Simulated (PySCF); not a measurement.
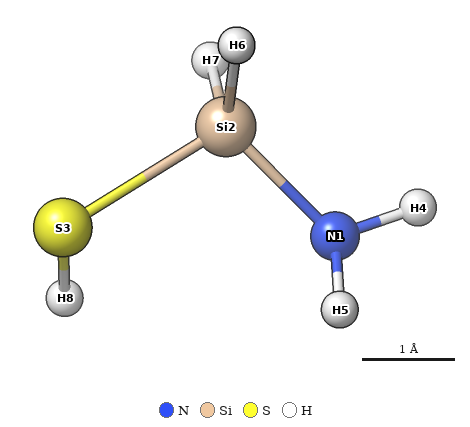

The input geometry (ball-and-stick view, seen at a tilt; atoms are numbered from 1 in the order of the input). Bond lengths as drawn: H–N 0.99 to 1.02 Å, H–S 1.33 Å, H–Si 1.47 Å, N–Si 1.72 Å and S–Si 2.15 Å.

**Run report: SiNH5S, geometry relaxation**

- system: SiNH5S, SMILES N[SiH2]S
- method: PBE0-D3(BJ)/def2-SVP geometry optimisation, gas phase (PySCF 2.14.0)

It belongs to a series of runs on one base structure; here: H on Si replaced by NH2.

## Log
```
step   0  E = -744.90666629  max force = 0.019273
step   1  E = -744.90965340  max force = 0.006955
step   2  E = -744.91012922  max force = 0.001674
step   3  E = -744.91028622  max force = 0.002381
step   4  E = -744.91041145  max force = 0.002458
step   5  E = -744.91054161  max force = 0.001777
step   6  E = -744.91062405  max force = 0.000529
step   7  E = -744.91065893  max force = 0.000642
step   8  E = -744.91067543  max force = 0.000594
step   9  E = -744.91068397  max force = 0.000437
optimisation converged
```

## Trajectory as extended XYZ (Å, eV, eV/Å), 10 frames, from step=0 to step=9
```
8
Properties=species:S:1:pos:R:3:forces:R:3 step=0 energy=-20269.94285
N    -0.8763   -0.7568    0.3387    0.2262  -0.1055  -0.9910
Si    0.1122    0.6464    0.2329    0.6040  -0.8709  -0.6239
S     1.3728    0.2998   -1.4704   -0.1299   0.7507  -0.4528
H    -1.5293   -0.7971    1.0828   -0.8362  -0.2403   0.9644
H    -1.2844   -1.1338   -0.5199    0.1359   0.2111   0.2645
H    -0.4860    1.9475   -0.0786   -0.2466   0.5152   0.0028
H     0.9240    0.6665    1.4534    0.0993   0.2753   0.5319
H     1.8221   -0.8918   -1.0914    0.1473  -0.5357   0.3043
8
Properties=species:S:1:pos:R:3:forces:R:3 step=1 energy=-20270.02413
N    -0.9339   -0.7563    0.3273   -0.3576  -0.0759  -0.2224
Si    0.1874    0.5539    0.2059   -0.1434   0.3010   0.0207
S     1.3966    0.2947   -1.5454    0.0651  -0.2492   0.1930
H    -1.5415   -0.8161    1.1448    0.2135   0.0006  -0.0878
H    -1.4884   -0.9258   -0.5158    0.1656  -0.0282   0.2431
H    -0.4013    1.9148   -0.0198    0.0324  -0.0034  -0.0413
H     0.9522    0.6190    1.4832    0.0708  -0.0923   0.0099
H     1.8857   -0.9045   -1.1324   -0.0464   0.1473  -0.1152
8
Properties=species:S:1:pos:R:3:forces:R:3 step=2 energy=-20270.03708
N    -0.9363   -0.7473    0.3193   -0.0812   0.0861  -0.0690
Si    0.1757    0.5739    0.2056   -0.0271   0.0523   0.0452
S     1.3998    0.2880   -1.5288    0.0293  -0.0210   0.0047
H    -1.5214   -0.8283    1.1462    0.0757  -0.0266   0.0257
H    -1.4860   -0.9417   -0.5134    0.0148  -0.0428   0.0233
H    -0.3922    1.9420   -0.0269    0.0116  -0.0262  -0.0265
H     0.9498    0.6114    1.4810   -0.0042  -0.0307   0.0045
H     1.8672   -0.9184   -1.1351   -0.0188   0.0088  -0.0079
8
Properties=species:S:1:pos:R:3:forces:R:3 step=3 energy=-20270.04135
N    -0.9389   -0.7346    0.3134   -0.0012   0.1225  -0.0263
Si    0.1717    0.5874    0.2027    0.0183  -0.0826   0.0303
S     1.4062    0.2870   -1.5221    0.0130   0.0508  -0.0419
H    -1.4981   -0.8397    1.1538    0.0257  -0.0388   0.0376
H    -1.4891   -0.9533   -0.5108   -0.0228  -0.0246  -0.0122
H    -0.3822    1.9579   -0.0361   -0.0050  -0.0055  -0.0142
H     0.9420    0.6045    1.4815   -0.0228   0.0140   0.0077
H     1.8449   -0.9297   -1.1345   -0.0053  -0.0357   0.0191
8
Properties=species:S:1:pos:R:3:forces:R:3 step=4 energy=-20270.04476
N    -0.9436   -0.7181    0.3081    0.0262   0.1032   0.0018
Si    0.1713    0.5975    0.1981    0.0343  -0.1264   0.0053
S     1.4159    0.2864   -1.5193    0.0027   0.0559  -0.0327
H    -1.4674   -0.8562    1.1655    0.0052  -0.0403   0.0283
H    -1.4999   -0.9584   -0.5046   -0.0359  -0.0030  -0.0212
H    -0.3708    1.9703   -0.0479   -0.0097   0.0080  -0.0046
H     0.9310    0.6017    1.4835   -0.0232   0.0385   0.0065
H     1.8201   -0.9435   -1.1356    0.0004  -0.0360   0.0166
8
Properties=species:S:1:pos:R:3:forces:R:3 step=5 energy=-20270.04830
N    -0.9523   -0.6955    0.3039    0.0173   0.0416   0.0194
Si    0.1735    0.6054    0.1911    0.0338  -0.0914  -0.0180
S     1.4294    0.2832   -1.5182   -0.0047   0.0290  -0.0030
H    -1.4218   -0.8841    1.1822   -0.0007  -0.0305   0.0136
H    -1.5241   -0.9532   -0.4918   -0.0306   0.0183  -0.0175
H    -0.3559    1.9811   -0.0646   -0.0075   0.0103   0.0001
H     0.9170    0.6054    1.4860   -0.0123   0.0389   0.0028
H     1.7908   -0.9626   -1.1407    0.0047  -0.0163   0.0027
8
Properties=species:S:1:pos:R:3:forces:R:3 step=6 energy=-20270.05054
N    -0.9632   -0.6749    0.3041   -0.0068  -0.0152   0.0219
Si    0.1767    0.6086    0.1839    0.0202  -0.0206  -0.0197
S     1.4405    0.2772   -1.5190   -0.0059   0.0006   0.0142
H    -1.3758   -0.9161    1.1975    0.0029  -0.0133   0.0025
H    -1.5566   -0.9358   -0.4743   -0.0147   0.0272  -0.0079
H    -0.3428    1.9866   -0.0811   -0.0034   0.0024  -0.0031
H     0.9073    0.6143    1.4861    0.0005   0.0164  -0.0017
H     1.7705   -0.9804   -1.1492    0.0072   0.0026  -0.0063
8
Properties=species:S:1:pos:R:3:forces:R:3 step=7 energy=-20270.05149
N    -0.9731   -0.6615    0.3081   -0.0129  -0.0330   0.0124
Si    0.1791    0.6082    0.1782    0.0034   0.0199  -0.0065
S     1.4457    0.2708   -1.5218   -0.0041  -0.0101   0.0118
H    -1.3435   -0.9405    1.2086    0.0060  -0.0002  -0.0021
H    -1.5872   -0.9139   -0.4569   -0.0044   0.0232   0.0014
H    -0.3351    1.9871   -0.0937   -0.0010  -0.0038  -0.0075
H     0.9060    0.6206    1.4823    0.0065  -0.0046  -0.0037
H     1.7647   -0.9913   -1.1569    0.0065   0.0087  -0.0057
8
Properties=species:S:1:pos:R:3:forces:R:3 step=8 energy=-20270.05194
N    -0.9814   -0.6529    0.3139   -0.0056  -0.0261  -0.0017
Si    0.1804    0.6064    0.1733   -0.0064   0.0305   0.0063
S     1.4460    0.2650   -1.5268   -0.0020  -0.0100   0.0024
H    -1.3208   -0.9575    1.2180    0.0054   0.0058  -0.0010
H    -1.6148   -0.8918   -0.4395   -0.0024   0.0124   0.0071
H    -0.3310    1.9852   -0.1036    0.0001  -0.0055  -0.0077
H     0.9106    0.6219    1.4754    0.0068  -0.0144  -0.0035
H     1.7677   -0.9965   -1.1627    0.0042   0.0073  -0.0020
8
Properties=species:S:1:pos:R:3:forces:R:3 step=9 energy=-20270.05217
N    -0.9882   -0.6470    0.3203    0.0032  -0.0108  -0.0133
Si    0.1811    0.6040    0.1686   -0.0078   0.0225   0.0121
S     1.4424    0.2598   -1.5343   -0.0007  -0.0054  -0.0056
H    -1.3027   -0.9690    1.2271    0.0028   0.0068   0.0026
H    -1.6408   -0.8707   -0.4211   -0.0036   0.0010   0.0092
H    -0.3290    1.9824   -0.1116    0.0007  -0.0038  -0.0040
H     0.9193    0.6182    1.4661    0.0042  -0.0137  -0.0021
H     1.7745   -0.9980   -1.1673    0.0012   0.0034   0.0010
```

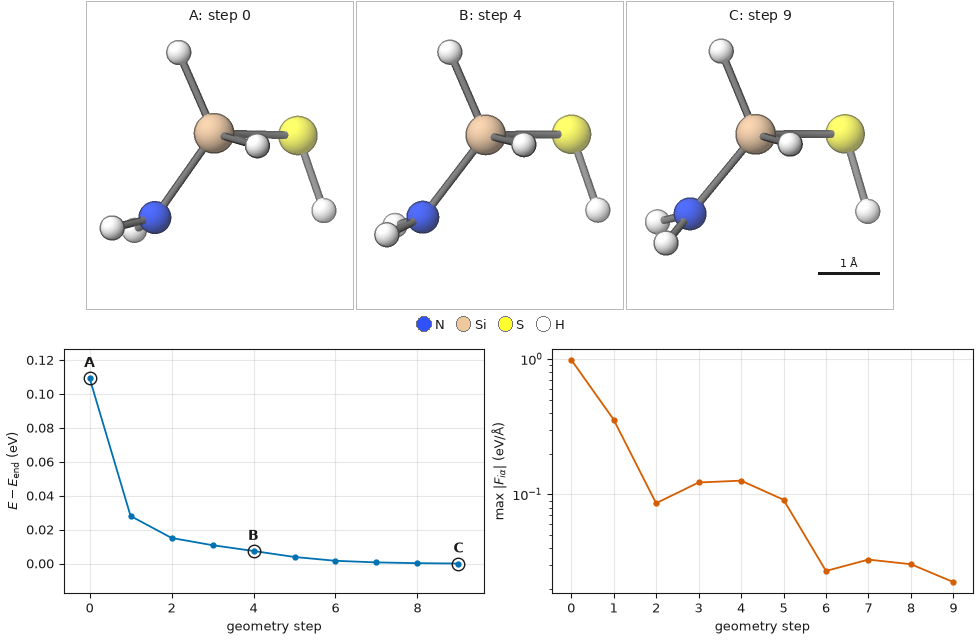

Frames of the relaxation (ball-and-stick view, seen at an oblique angle) above the curves, on which the letters mark them (steps are counted from 0).

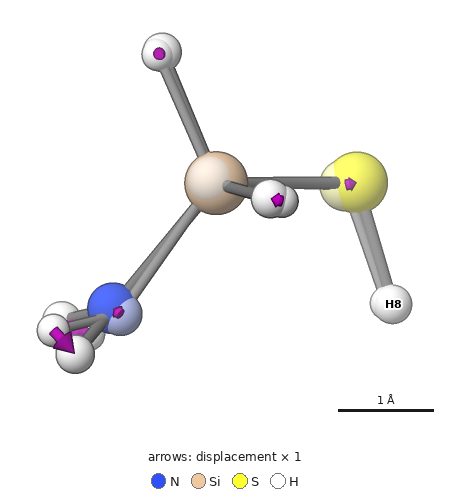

Start (faint) and end (solid) with the displacements as pink arrows, at true length (ball-and-stick view, seen at an oblique angle). The two geometries are laid on each other by the best rigid fit. The atom that moves furthest after the best rigid fit is H4 (0.35 Å). By element the largest moves are H 0.35 Å, S 0.12 Å, N 0.11 Å, Si 0.08 Å. Among the contacts that change: Si2–H6 1.466 → 1.496 Å, Si2–H7 1.466 → 1.493 Å, S3–H8 1.329 → 1.352 Å, N1–H4 0.991 → 1.012 Å. Among the angles that change: N1–Si2–S3 104.7° → 110.7°, H6–Si2–H7 113.0° → 108.8°, Si2–N1–H4 117.3° → 121.5°. After 9 geometry steps the energy has fallen by 0.109 eV. The largest force component goes from 0.99 to 0.022 eV/Å. (Atoms are counted from 1 in the order of the input.)

The run was set up as follows.

## Input
```
{"job": {"xc": "PBE0", "basis": "def2-SVP", "d3": "d3bj", "grid": 1, "shake": 0.01, "kind": "geom"}, "charge": 0, "multiplicity": 1}
N     -0.876300    -0.756810     0.338710
Si     0.112190     0.646420     0.232900
S      1.372820     0.299820    -1.470390
H     -1.529280    -0.797060     1.082780
H     -1.284360    -1.133750    -0.519940
H     -0.486020     1.947510    -0.078560
H      0.923960     0.666530     1.453450
H      1.822130    -0.891810    -1.091410
```

The first line tells a small driver script what to run in PySCF; the rest is the geometry in Å.

Command:
```bash
OMP_NUM_THREADS=1 python <driver script> task.json out
```

## Results in brief

```csv
quantity,value
outcome,converged
total energy,−744.910684 hartree
dipole moment,2.49 D
point group,C1
hardware,"1 CPU thread, shared host"
wall time,16 s
peak memory,0.33 GiB
```

Hardware: one thread of Arm Neoverse V1. The machine was shared with other jobs.
